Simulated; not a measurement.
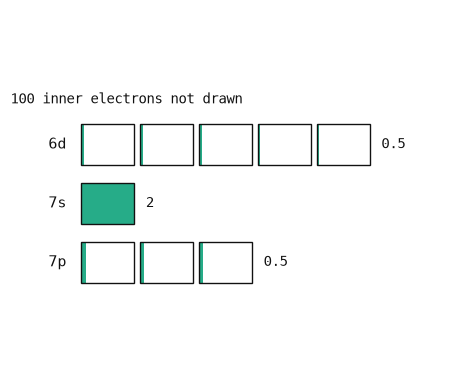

Fig. 1: The outer shells as the input fills them: a box for each of the 2l + 1 orbitals, shaded by the share of the shell that is filled, with the electron count at the right.

Atomic calculation, with input and output: Lr

System: the neutral lawrencium atom in the configuration [Rn] 5f14 6d0.5 7s2 7p0.5 (open shells shared over both j by 2j + 1).
Method: Dirac Kohn-Sham, LDA (Slater exchange, Perdew-Wang correlation), spin-unpolarised, spherical densities, finite nucleus (the in-house radial solver).

Results in brief:

```tsv
quantity	value
outcome	converged
total energy	−37708.3482 hartree
kinetic energy	49605.3516 hartree
electron–nucleus energy	−100563.1880 hartree
Hartree energy	13825.5687 hartree
exchange–correlation energy	−576.080599 hartree
radius at density 0.001 e/bohr³	5.09 bohr
SCF iterations	16
hardware	1 CPU thread, shared host
```

Input:
```
Z 103
configuration [Rn] 5f14 6d0.5 7s2 7p0.5
relativity Dirac
functional lda,pw
spin unpolarised
j_filling average
nucleus finite rms 5.9465 fm
c 137.035999084
```

Energies in input and log are in hartree, lengths in bohr (the nuclear radius in fm).

The run was one of a batch that the task file lists, launched with:
```bash
python <driver script> task.json out
```

The program's output:
```
1s1/2   1   2.0000       -5627.92695493
2s1/2   1   2.0000       -1099.53782173
2p1/2   1   2.0000       -1066.87996785
2p3/2   1   4.0000        -816.14448090
3s1/2   1   2.0000        -287.14135466
3p1/2   1   2.0000        -271.64294853
3p3/2   1   4.0000        -212.19911383
3d3/2   1   4.0000        -187.73655257
3d5/2   1   6.0000        -176.58541079
4s1/2   1   2.0000         -77.72309583
4p1/2   1   2.0000         -70.39278462
4p3/2   1   4.0000         -54.03427958
4d3/2   1   4.0000         -42.46509994
4d5/2   1   6.0000         -39.61408089
4f5/2   1   6.0000         -24.35437477
4f7/2   1   8.0000         -23.54829974
5s1/2   1   2.0000         -18.22032498
5p1/2   1   2.0000         -15.11584470
5p3/2   1   4.0000         -10.74212358
5d3/2   1   4.0000          -6.20079888
5d5/2   1   6.0000          -5.56099420
5f5/2   1   6.0000          -0.52375286
5f7/2   1   8.0000          -0.42604629
6s1/2   1   2.0000          -2.62842802
6p1/2   1   2.0000          -1.67994125
6p3/2   1   4.0000          -1.00112176
6d3/2   1   0.2000          -0.10179159
6d5/2   1   0.3000          -0.07507164
7s1/2   1   2.0000          -0.22123582
7p1/2   1   0.1667          -0.08711422
7p3/2   1   0.3333          -0.05093507
Etot -37708.348246260655
Ekin 49605.35159672133
Encl -100563.18796719273
Eh 13825.568723529088
Exc -576.080599318349
err 1.7088969548735881e-09
it 16
```

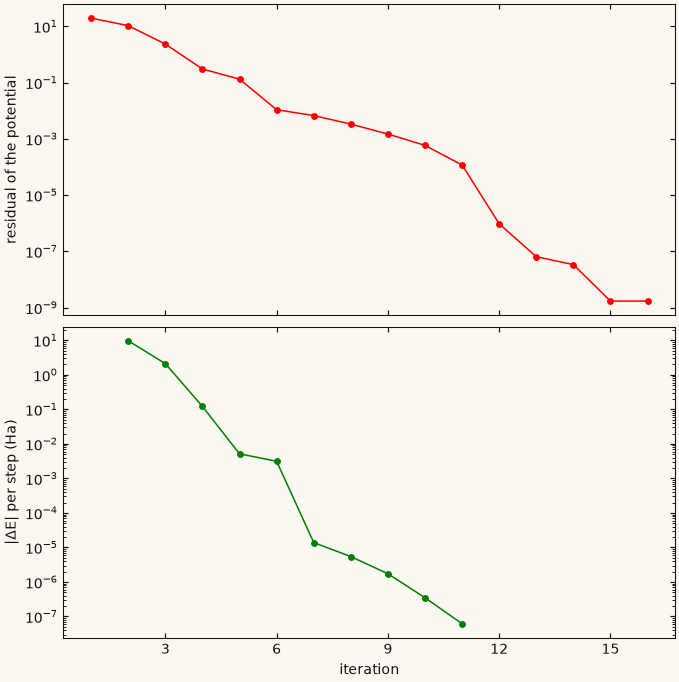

Fig. 2: Convergence: residual of the potential and change of the energy from step to step (the smallest changes aren't drawn) against the iteration. The residual falls almost steadily, with no more than small rises or pauses. It goes from 20 to 1.7×10⁻⁹ in 16 steps.

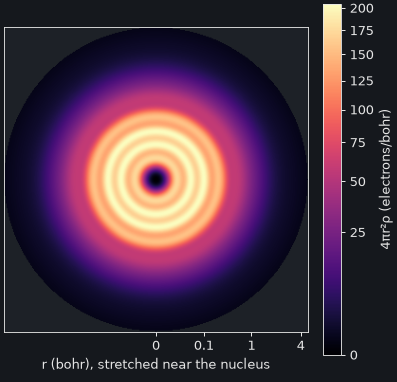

Fig. 3: The radial density 4πr²ρ as a disc about the nucleus, with the radius drawn as r to the power 0.3. There are 5 maxima, at r = 0.00696, 0.0356, 0.101, 0.243 and 0.544 bohr, parted by minima at 0.0154, 0.0623, 0.175 and 0.502 bohr, inside which lie 2.2, 10.7, 30.2 and 64.2 electrons. The outermost maximum rises little above the minimum before it. The configuration has 7 principal shells, so not every shell has a maximum of its own.

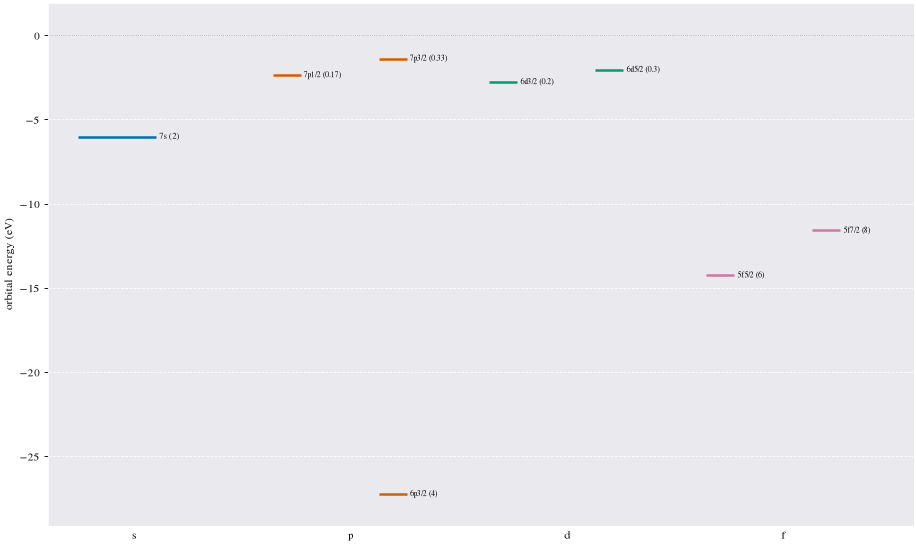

Fig. 4: The outer levels are drawn (occupations in brackets, the lower j at the left of each column). The highest occupied level is 7p3/2 at −1.39 eV. The highest 5 occupied levels, from the top down, are 7p3/2 (−1.39 eV), 6d5/2 (−2.04 eV), 7p1/2 (−2.37 eV), 6d3/2 (−2.77 eV), 7s (−6.02 eV). Spin-orbit splittings: 7p 0.984 eV, 6d 0.727 eV, 5f 2.66 eV.

Time and hardware: the run behind this took 0.27 s (wall time) on one thread (processor not recorded).
